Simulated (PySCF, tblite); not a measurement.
# C4H4O: deprotonation, NMR shifts, part 2 of 3

tblite 0.8.0 and PySCF 2.14.0. Atoms count from 0. Earlier steps stand in the parts before.

## 10. Harmonic vibrations (C₄H₃O−, C#CC(=C)[O-]): PBE0-D3(BJ)/ma-def2-SVP

The job: settings as JSON, then the geometry in Å.

```
{"job": {"xc": "PBE0", "basis": "ma-def2-SVP", "d3": "d3bj", "grid": 2, "kind": "hessian"}, "charge": -1, "multiplicity": 1}
C      2.150049     0.620768    -0.182924
C      1.099842     0.031959     0.018990
C     -0.126729    -0.750499     0.310403
C     -1.294092    -0.200854    -0.198638
O      0.036617    -1.811409     0.978245
H      3.078472     1.129876    -0.355853
H     -1.272700     0.733942    -0.764309
H     -2.251308    -0.705524    -0.034499
```

Log:

```text
coarse grid: 7296 points
cycle   1  E = -228.7541938477  dE =  6.125e-01  |g| = 8.364e-01  |ddm| = 4.133e+00
cycle   2  E = -226.0248653559  dE =  2.729e+00  |g| = 2.678e+00  |ddm| = 1.219e+03
cycle   3  E = -228.8402739337  dE = -2.815e+00  |g| = 5.413e-01  |ddm| = 1.219e+03
cycle   4  E = -228.9103986038  dE = -7.012e-02  |g| = 2.311e-01  |ddm| = 8.006e-01
cycle   5  E = -228.9185661427  dE = -8.168e-03  |g| = 1.352e-01  |ddm| = 6.265e-01
cycle   6  E = -228.9229520904  dE = -4.386e-03  |g| = 4.688e-02  |ddm| = 2.085e-01
cycle   7  E = -228.9234530663  dE = -5.010e-04  |g| = 1.557e-02  |ddm| = 6.783e-02
cycle   8  E = -228.9235261179  dE = -7.305e-05  |g| = 1.546e-03  |ddm| = 3.196e-02
cycle   9  E = -228.9235266505  dE = -5.326e-07  |g| = 7.125e-04  |ddm| = 5.133e-03
final grid: 72160 points
cycle  10  E = -228.9648186637  dE = -2.703e-06  |g| = 9.802e-03  |ddm| = 8.013e-02
cycle  11  E = -228.9647488543  dE =  6.981e-05  |g| = 2.061e-02  |ddm| = 4.193e-02
cycle  12  E = -228.9648383699  dE = -8.952e-05  |g| = 1.947e-03  |ddm| = 3.350e-02
cycle  13  E = -228.9648394078  dE = -1.038e-06  |g| = 2.040e-04  |ddm| = 4.016e-03
cycle  14  E = -228.9648394144  dE = -6.603e-09  |g| = 9.232e-05  |ddm| = 3.940e-04
cycle  15  E = -228.9648394167  dE = -2.231e-09  |g| = 2.840e-05  |ddm| = 1.592e-04
cycle  16  E = -228.9648394168  dE = -1.719e-10  |g| = 1.438e-05  |ddm| = 7.366e-05
cycle  17  E = -228.9648394169  dE = -4.985e-11  |g| = 4.511e-06  |ddm| = 2.252e-05
converged SCF energy = -228.9648394169

mode    cm-1
  1     196.5
  2     282.8
  3     454.6
  4     562.1
  5     591.7
  6     598.3
  7     621.7
  8     622.7
  9     744.8
 10     764.1
 11    1019.6
 12    1272.9
 13    1439.6
 14    1639.1
 15    2156.1
 16    3147.1
 17    3254.6
 18    3482.8
ZPE 136.680  H(298)-E 152.670  G(298)-E 63.887 kJ/mol  S 297.78 J/(mol K)
```

Run time: 83 s. Hardware: 1 thread of Arm Neoverse V1, shared host; peak memory 1.5 GiB.

Zero-point energy 136.68 kJ/mol (xTB gave 131.86).

## 11. Single point (C4H3O−, C#CC(=C)[O-]): wB97X-D3(BJ)/ma-def2-TZVP

Geometry: PBE0-D3(BJ)/ma-def2-SVP.

The job, as its differences from that of step 10:

```diff
@@ -1,2 +1,2 @@
-{"job": {"xc": "PBE0", "basis": "ma-def2-SVP", "d3": "d3bj", "grid": 2, "kind": "hessian"}, "charge": -1, "multiplicity": 1}
+{"job": {"kind": "sp", "xc": "wB97X", "basis": "ma-def2-TZVP", "d3": "d3bj", "grid": 2}, "charge": -1, "multiplicity": 1}
 C      2.150049     0.620768    -0.182924
```

Log:

```text
coarse grid: 7296 points
cycle   1  E = -229.3907032711  dE =  7.190e-01  |g| = 8.873e-01  |ddm| = 2.611e+00
cycle   2  E = -229.2370281711  dE =  1.537e-01  |g| = 1.324e+00  |ddm| = 3.350e+01
cycle   3  E = -229.5604349444  dE = -3.234e-01  |g| = 1.251e-01  |ddm| = 3.117e+01
cycle   4  E = -229.5638585119  dE = -3.424e-03  |g| = 5.112e-02  |ddm| = 6.025e-01
cycle   5  E = -229.5645320665  dE = -6.736e-04  |g| = 1.080e-02  |ddm| = 4.851e-01
cycle   6  E = -229.5645837733  dE = -5.171e-05  |g| = 4.478e-03  |ddm| = 1.558e-01
cycle   7  E = -229.5645950586  dE = -1.129e-05  |g| = 1.894e-03  |ddm| = 8.051e-02
cycle   8  E = -229.5645973243  dE = -2.266e-06  |g| = 1.130e-03  |ddm| = 3.279e-02
final grid: 72160 points
cycle   9  E = -229.5562337132  dE = -2.634e-05  |g| = 4.819e-03  |ddm| = 1.196e-01
cycle  10  E = -229.5562306505  dE =  3.063e-06  |g| = 6.455e-03  |ddm| = 9.730e-03
cycle  11  E = -229.5562378688  dE = -7.218e-06  |g| = 3.218e-04  |ddm| = 1.145e-02
cycle  12  E = -229.5562379174  dE = -4.858e-08  |g| = 1.452e-04  |ddm| = 3.697e-03
cycle  13  E = -229.5562379270  dE = -9.659e-09  |g| = 4.616e-05  |ddm| = 2.014e-03
converged SCF energy = -229.5562379270
```

It took 5.7 s on 1 thread of Arm Neoverse V1, shared host; peak memory 0.62 GiB.

## 12. Single point (C₄H₄O): wB97X-D3(BJ)/ma-def2-TZVP in acetone

Geometry: PBE0-D3(BJ)/ma-def2-SVP.

The job: settings as JSON, then the geometry in Å.

```
{"job": {"kind": "sp", "xc": "wB97X", "basis": "ma-def2-TZVP", "d3": "d3bj", "grid": 2, "solvent": "acetone"}, "charge": 0, "multiplicity": 1}
C      2.189797     0.637065    -0.119047
C      1.163293     0.020967     0.074940
C     -0.079401    -0.709488     0.305343
C     -1.343195     0.038071    -0.014716
O     -0.065097    -1.844145     0.724197
H      3.109077     1.169595    -0.286303
H     -1.379914     0.981673     0.551243
H     -1.356368     0.303378    -1.083672
H     -2.212893    -0.585086     0.227631
```

Log:

```text
final grid: 77528 points
cycle   1  E = -230.1546277898  dE = -1.174e-03  |g| = 3.552e-02  |ddm| = 5.131e-01
cycle   2  E = -230.1546502162  dE = -2.243e-05  |g| = 4.010e-02  |ddm| = 1.533e-01
cycle   3  E = -230.1549262495  dE = -2.760e-04  |g| = 4.799e-03  |ddm| = 3.400e-02
cycle   4  E = -230.1549371222  dE = -1.087e-05  |g| = 2.604e-03  |ddm| = 4.028e-02
cycle   5  E = -230.1549391215  dE = -1.999e-06  |g| = 6.897e-04  |ddm| = 8.394e-03
cycle   6  E = -230.1549393214  dE = -1.999e-07  |g| = 2.199e-04  |ddm| = 2.036e-03
cycle   7  E = -230.1549393526  dE = -3.122e-08  |g| = 7.462e-05  |ddm| = 1.204e-03
cycle   8  E = -230.1549393584  dE = -5.775e-09  |g| = 2.452e-05  |ddm| = 5.585e-04
converged SCF energy = -230.1549393584
```

Wall time 6.7 s (1 thread of Arm Neoverse V1, shared host); peak memory 0.73 GiB.

## 13. Single point (C4H3O−, C#CC(=C)[O-]): wB97X-D3(BJ)/ma-def2-TZVP in acetone

Geometry: PBE0-D3(BJ)/ma-def2-SVP.

The job: settings as JSON, then the geometry in Å.

```
{"job": {"kind": "sp", "xc": "wB97X", "basis": "ma-def2-TZVP", "d3": "d3bj", "grid": 2, "solvent": "acetone"}, "charge": -1, "multiplicity": 1}
C      2.150049     0.620768    -0.182924
C      1.099842     0.031959     0.018990
C     -0.126729    -0.750499     0.310403
C     -1.294092    -0.200854    -0.198638
O      0.036617    -1.811409     0.978245
H      3.078472     1.129876    -0.355853
H     -1.272700     0.733942    -0.764309
H     -2.251308    -0.705524    -0.034499
```

Log:

```text
final grid: 72160 points
cycle   1  E = -229.6513619995  dE = -3.401e-03  |g| = 6.116e-02  |ddm| = 1.448e+00
cycle   2  E = -229.6514725750  dE = -1.106e-04  |g| = 6.483e-02  |ddm| = 4.410e-01
cycle   3  E = -229.6524053400  dE = -9.328e-04  |g| = 8.459e-03  |ddm| = 8.118e-02
cycle   4  E = -229.6524445729  dE = -3.923e-05  |g| = 3.214e-03  |ddm| = 1.031e-01
cycle   5  E = -229.6524501357  dE = -5.563e-06  |g| = 1.400e-03  |ddm| = 2.513e-02
cycle   6  E = -229.6524508334  dE = -6.977e-07  |g| = 5.275e-04  |ddm| = 3.635e-03
cycle   7  E = -229.6524511146  dE = -2.812e-07  |g| = 2.210e-04  |ddm| = 5.265e-03
cycle   8  E = -229.6524511581  dE = -4.358e-08  |g| = 9.277e-05  |ddm| = 2.017e-03
cycle   9  E = -229.6524511648  dE = -6.653e-09  |g| = 2.331e-05  |ddm| = 4.267e-04
converged SCF energy = -229.6524511648
```

It took 6.4 s on 1 thread of Arm Neoverse V1, shared host; peak memory 0.7 GiB.

## 14. Optimising the geometry with GFN2-xTB

This step treats C₄H₃O−, `[C-]#CC(C)=O`.

The job: settings as JSON, then the geometry in Å.

```
{"job": {"kind": "relax", "xc": "GFN2-xTB", "basis": "xTB"}, "charge": -1, "multiplicity": 1}
C      2.206000     0.630900    -0.124300
C      1.152600     0.029600     0.051900
C     -0.062000    -0.717100     0.308500
C     -1.345700     0.052700    -0.035300
O     -0.068300    -1.848000     0.735500
H     -1.390900     0.979900     0.542500
H     -1.355900     0.309200    -1.094700
H     -2.201400    -0.576100     0.232700
```

Log:

```text
step      E/eV     max force
  0    -386.76200    3.784
  1    -386.74563    4.304
  2    -386.87855    0.771
  3    -386.88306    0.696
  4    -386.88835    0.180
  5    -386.88980    0.135
  6    -386.89172    0.143
  7    -386.89226    0.079
  8    -386.89282    0.084
  9    -386.89327    0.099
 10    -386.89372    0.083
 11    -386.89400    0.047
 12    -386.89424    0.051
 13    -386.89451    0.083
 14    -386.89475    0.078
 15    -386.89491    0.039
 16    -386.89500    0.039
 17    -386.89511    0.044
 18    -386.89524    0.063
 19    -386.89538    0.055
 20    -386.89547    0.029
 21    -386.89551    0.020
 22    -386.89553    0.019
 23    -386.89554    0.013
 24    -386.89555    0.006
```

Along the way: (the energy doesn't fall at every step)

```csv
step,energy from step 0 (eV),largest force (eV/Å)
0,0.0000,3.7841
1,0.0164,4.3041
2,-0.1166,0.7705
3,-0.1211,0.6958
4,-0.1264,0.1798
5,-0.1278,0.1354
6,-0.1297,0.1429
7,-0.1303,0.0787
8,-0.1308,0.0837
9,-0.1313,0.0987
10,-0.1317,0.0830
11,-0.1320,0.0468
12,-0.1322,0.0512
13,-0.1325,0.0833
14,-0.1327,0.0777
15,-0.1329,0.0392
16,-0.1330,0.0391
17,-0.1331,0.0443
18,-0.1332,0.0630
19,-0.1334,0.0547
20,-0.1335,0.0290
21,-0.1335,0.0196
22,-0.1335,0.0194
23,-0.1335,0.0135
24,-0.1336,0.0062
```

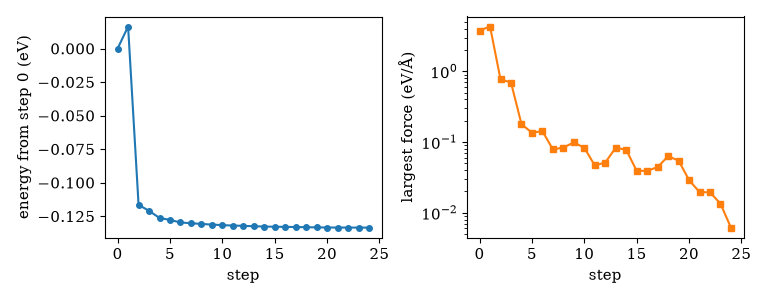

Energy and force, step by step.

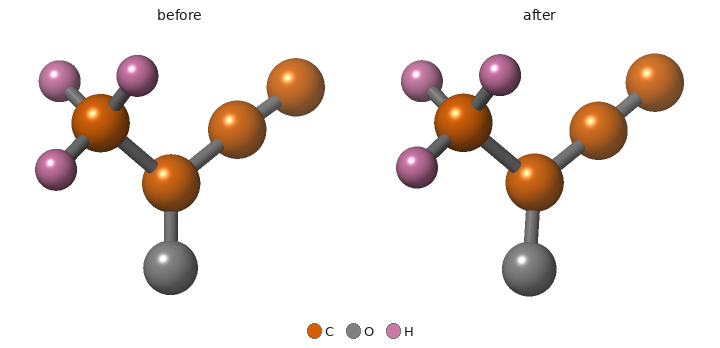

Before and after, at one scale.

Close pairs (by a distance rule), those that changed most:

```csv
bond,before (Å),after (Å),change (Å)
C1–C2,1.449,1.394,-0.055
C2–O4,1.209,1.243,+0.034
C0–C1,1.226,1.247,+0.021
C2–C3,1.536,1.550,+0.014
C3–H7,1.095,1.092,-0.004
C3–H5,1.093,1.091,-0.003
C3–H6,1.090,1.091,+0.001
```

The end geometry stands in the next job.

## 15. Harmonic vibrations with GFN2-xTB

The job: settings as JSON, then the geometry in Å.

```
{"job": {"kind": "ir", "xc": "GFN2-xTB", "basis": "xTB"}, "charge": -1, "multiplicity": 1}
C      2.169693     0.679654    -0.151285
C      1.142613     0.008130     0.071111
C     -0.022948    -0.718124     0.308552
C     -1.327268     0.049906    -0.025529
O     -0.116573    -1.878709     0.744044
H     -1.367448     0.979783     0.543297
H     -1.343531     0.301084    -1.087029
H     -2.200201    -0.560464     0.213627
```

Log:

```text
mode    cm-1     km/mol
  1      39.4      0.12
  2     188.0     10.31
  3     203.7     11.94
  4     425.8      4.83
  5     582.8      8.10
  6     585.5      5.38
  7     782.7     15.92
  8     954.2     25.14
  9     958.5     26.33
 10    1135.0    167.66
 11    1349.3      1.46
 12    1490.4      7.94
 13    1492.7      0.32
 14    1619.8    474.87
 15    2024.0    135.28
 16    2971.7     99.02
 17    2979.0     82.40
 18    2988.6     39.53
ZPE 136.201  H(298)-E 153.548  G(298)-E 60.791 kJ/mol  S 311.11 J/(mol K)
```

The strongest bands and the atoms that carry them (share of the mass-weighted mode):

```csv
cm⁻¹,km/mol,atoms
954,25.1,"H7 27 %, C3 22 %, H6 19 %, C2 12 %"
958,26.3,"H5 32 %, H6 24 %, C2 21 %, C3 16 %"
1135,167.7,"C2 60 %, O4 11 %, C0 10 %"
1620,474.9,"C2 64 %, O4 31 %"
2024,135.3,"C1 60 %, C0 38 %"
2972,99.0,H7 91 %
2979,82.4,"H6 52 %, H5 39 %"
2989,39.5,"H5 54 %, H6 41 %"
```

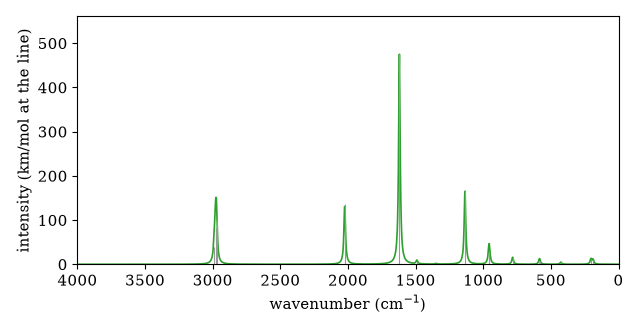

The infrared spectrum from these modes, unscaled. Lines are broadened to a width of 14 cm⁻¹ (Lorentzian).

## 16. Relaxing the molecule at PBE0-D3(BJ)/ma-def2-SVP

This step treats C4H3O−, `[C-]#CC(C)=O`.

The job, as its differences from that of step 15:

```diff
@@ -1,2 +1,2 @@
-{"job": {"kind": "ir", "xc": "GFN2-xTB", "basis": "xTB"}, "charge": -1, "multiplicity": 1}
+{"job": {"xc": "PBE0", "basis": "ma-def2-SVP", "d3": "d3bj", "grid": 1, "kind": "geom"}, "charge": -1, "multiplicity": 1}
 C      2.169693     0.679654    -0.151285
```

Log:

```text
step   0  E = -228.96192616  max force = 0.027983
step   1  E = -228.96283444  max force = 0.004662
step   2  E = -228.96325701  max force = 0.002893
step   3  E = -228.96328893  max force = 0.001650
step   4  E = -228.96329534  max force = 0.000804
step   5  E = -228.96330037  max force = 0.000270
optimisation converged
```

Run time: 15 s. Hardware: 1 thread of Arm Neoverse V1, shared host.

Relaxation path:

```csv
step,energy from step 0 (eV),largest force component (eV/Å)
0,0.0000,1.4389
1,-0.0247,0.2397
2,-0.0362,0.1488
3,-0.0371,0.0848
4,-0.0373,0.0413
5,-0.0374,0.0139
```

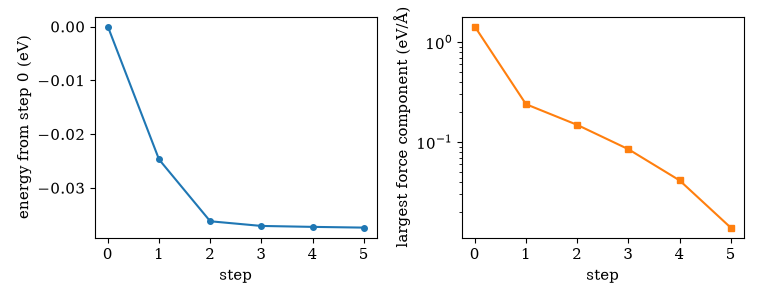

Energy and largest force along the relaxation.

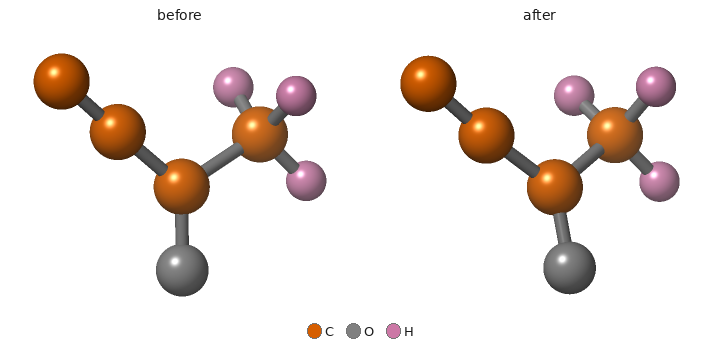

Before and after, at one scale.

Close pairs (by a distance rule), those that changed most:

```csv
bond,before (Å),after (Å),change (Å)
C1–C2,1.394,1.420,+0.026
C2–C3,1.550,1.527,-0.023
C3–H6,1.091,1.102,+0.011
C2–O4,1.243,1.232,-0.011
C3–H5,1.091,1.100,+0.009
C0–C1,1.247,1.256,+0.009
C3–H7,1.092,1.100,+0.009
```

The final coordinates are the input of the step that follows.

```csv
at the end point,value
point group (found at 0.08 Å tolerance),C1
"rotational constants (GHz, main isotopes)","10.314, 4.318, 3.103"
```

## 17. Harmonic vibrations (C4H3O−, [C-]#CC(C)=O): PBE0-D3(BJ)/ma-def2-SVP

The job: settings as JSON, then the geometry in Å.

```
{"job": {"xc": "PBE0", "basis": "ma-def2-SVP", "d3": "d3bj", "grid": 2, "kind": "hessian"}, "charge": -1, "multiplicity": 1}
C      2.179852     0.619925    -0.253891
C      1.158141    -0.090405    -0.084316
C     -0.067342    -0.780346     0.111985
C     -1.309159     0.107243     0.154589
O     -0.205375    -1.998788     0.234201
H     -1.158780     0.949192     0.846539
H     -1.476749     0.540121    -0.845021
H     -2.188543    -0.483981     0.451214
```

Log:

```text
coarse grid: 7296 points
cycle   1  E = -228.7698598925  dE =  5.343e-01  |g| = 7.938e-01  |ddm| = 4.008e+00
cycle   2  E = -228.4404837195  dE =  3.294e-01  |g| = 1.522e+00  |ddm| = 6.473e+00
cycle   3  E = -228.9079820722  dE = -4.675e-01  |g| = 2.220e-01  |ddm| = 5.254e+00
cycle   4  E = -228.9204989083  dE = -1.252e-02  |g| = 7.278e-02  |ddm| = 7.888e-01
cycle   5  E = -228.9211388705  dE = -6.400e-04  |g| = 5.441e-02  |ddm| = 2.190e-01
cycle   6  E = -228.9219455573  dE = -8.067e-04  |g| = 9.413e-03  |ddm| = 8.080e-02
cycle   7  E = -228.9219671831  dE = -2.163e-05  |g| = 2.207e-03  |ddm| = 2.014e-02
cycle   8  E = -228.9219683562  dE = -1.173e-06  |g| = 3.705e-04  |ddm| = 6.147e-03
final grid: 72160 points
cycle   9  E = -228.9633184763  dE = -1.634e-06  |g| = 9.675e-03  |ddm| = 6.280e-02
cycle  10  E = -228.9632541470  dE =  6.433e-05  |g| = 2.005e-02  |ddm| = 4.289e-02
cycle  11  E = -228.9633377711  dE = -8.362e-05  |g| = 1.603e-03  |ddm| = 2.997e-02
cycle  12  E = -228.9633383922  dE = -6.211e-07  |g| = 4.284e-04  |ddm| = 2.495e-03
cycle  13  E = -228.9633384365  dE = -4.429e-08  |g| = 1.400e-04  |ddm| = 9.717e-04
cycle  14  E = -228.9633384417  dE = -5.249e-09  |g| = 2.953e-05  |ddm| = 2.637e-04
cycle  15  E = -228.9633384420  dE = -2.465e-10  |g| = 8.066e-06  |ddm| = 1.525e-04
cycle  16  E = -228.9633384420  dE = -2.166e-11  |g| = 2.283e-06  |ddm| = 2.270e-05
converged SCF energy = -228.9633384420

mode    cm-1
  1      43.7
  2     176.0
  3     218.9
  4     455.2
  5     602.5
  6     613.6
  7     788.3
  8     969.6
  9    1018.6
 10    1216.6
 11    1338.6
 12    1431.0
 13    1439.0
 14    1709.1
 15    2088.4
 16    3047.3
 17    3146.8
 18    3164.9
ZPE 140.369  H(298)-E 157.499  G(298)-E 65.146 kJ/mol  S 309.75 J/(mol K)
```

It took 87 s on 1 thread of Arm Neoverse V1, shared host; peak memory 1.5 GiB.

Zero-point energy 140.37 kJ/mol (xTB gave 136.20).

## 18. Single point (C4H3O−, [C-]#CC(C)=O): wB97X-D3(BJ)/ma-def2-TZVP

Geometry: PBE0-D3(BJ)/ma-def2-SVP.

The job, as its differences from that of step 17:

```diff
@@ -1,2 +1,2 @@
-{"job": {"xc": "PBE0", "basis": "ma-def2-SVP", "d3": "d3bj", "grid": 2, "kind": "hessian"}, "charge": -1, "multiplicity": 1}
+{"job": {"kind": "sp", "xc": "wB97X", "basis": "ma-def2-TZVP", "d3": "d3bj", "grid": 2}, "charge": -1, "multiplicity": 1}
 C      2.179852     0.619925    -0.253891
```

Log:

```text
coarse grid: 7296 points
cycle   1  E = -229.3956953046  dE =  6.406e-01  |g| = 8.711e-01  |ddm| = 2.321e+00
cycle   2  E = -229.3128378814  dE =  8.286e-02  |g| = 1.203e+00  |ddm| = 7.610e+00
cycle   3  E = -229.5638295680  dE = -2.510e-01  |g| = 9.998e-02  |ddm| = 5.356e+00
cycle   4  E = -229.5663015797  dE = -2.472e-03  |g| = 4.263e-02  |ddm| = 3.012e-01
cycle   5  E = -229.5667601748  dE = -4.586e-04  |g| = 1.218e-02  |ddm| = 2.032e-01
cycle   6  E = -229.5668034985  dE = -4.332e-05  |g| = 6.032e-03  |ddm| = 3.955e-02
cycle   7  E = -229.5668147267  dE = -1.123e-05  |g| = 2.361e-03  |ddm| = 3.290e-02
cycle   8  E = -229.5668167319  dE = -2.005e-06  |g| = 5.260e-04  |ddm| = 1.015e-02
final grid: 72160 points
cycle   9  E = -229.5582485627  dE = -2.692e-05  |g| = 4.699e-03  |ddm| = 8.519e-02
cycle  10  E = -229.5582462684  dE =  2.294e-06  |g| = 6.009e-03  |ddm| = 1.653e-02
cycle  11  E = -229.5582524357  dE = -6.167e-06  |g| = 3.979e-04  |ddm| = 1.219e-02
cycle  12  E = -229.5582524729  dE = -3.717e-08  |g| = 1.774e-04  |ddm| = 1.014e-03
cycle  13  E = -229.5582524823  dE = -9.362e-09  |g| = 5.092e-05  |ddm| = 4.487e-04
converged SCF energy = -229.5582524823
```

Wall time 5.8 s (1 thread of Arm Neoverse V1, shared host); peak memory 0.63 GiB.

## 19. Single point (C4H3O−, [C-]#CC(C)=O): wB97X-D3(BJ)/ma-def2-TZVP in acetone

Geometry: PBE0-D3(BJ)/ma-def2-SVP.

The job, as its differences from that of step 18:

```diff
@@ -1,2 +1,2 @@
-{"job": {"kind": "sp", "xc": "wB97X", "basis": "ma-def2-TZVP", "d3": "d3bj", "grid": 2}, "charge": -1, "multiplicity": 1}
+{"job": {"kind": "sp", "xc": "wB97X", "basis": "ma-def2-TZVP", "d3": "d3bj", "grid": 2, "solvent": "acetone"}, "charge": -1, "multiplicity": 1}
 C      2.179852     0.619925    -0.253891
```

Log:

```text
final grid: 72160 points
cycle   1  E = -229.6532662106  dE = -3.189e-03  |g| = 4.156e-02  |ddm| = 1.832e+00
cycle   2  E = -229.6535481781  dE = -2.820e-04  |g| = 3.888e-02  |ddm| = 4.063e-01
cycle   3  E = -229.6539348082  dE = -3.866e-04  |g| = 9.525e-03  |ddm| = 7.145e-02
cycle   4  E = -229.6539791098  dE = -4.430e-05  |g| = 3.734e-03  |ddm| = 1.000e-01
cycle   5  E = -229.6539864924  dE = -7.383e-06  |g| = 1.506e-03  |ddm| = 3.846e-02
cycle   6  E = -229.6539875250  dE = -1.033e-06  |g| = 6.748e-04  |ddm| = 9.398e-03
cycle   7  E = -229.6539879078  dE = -3.827e-07  |g| = 2.209e-04  |ddm| = 9.052e-03
cycle   8  E = -229.6539879692  dE = -6.140e-08  |g| = 9.206e-05  |ddm| = 2.854e-03
cycle   9  E = -229.6539879786  dE = -9.443e-09  |g| = 2.855e-05  |ddm| = 4.099e-04
converged SCF energy = -229.6539879786
```

It took 6.4 s on 1 thread of Arm Neoverse V1, shared host; peak memory 0.7 GiB.

[end of part 2 of 3]
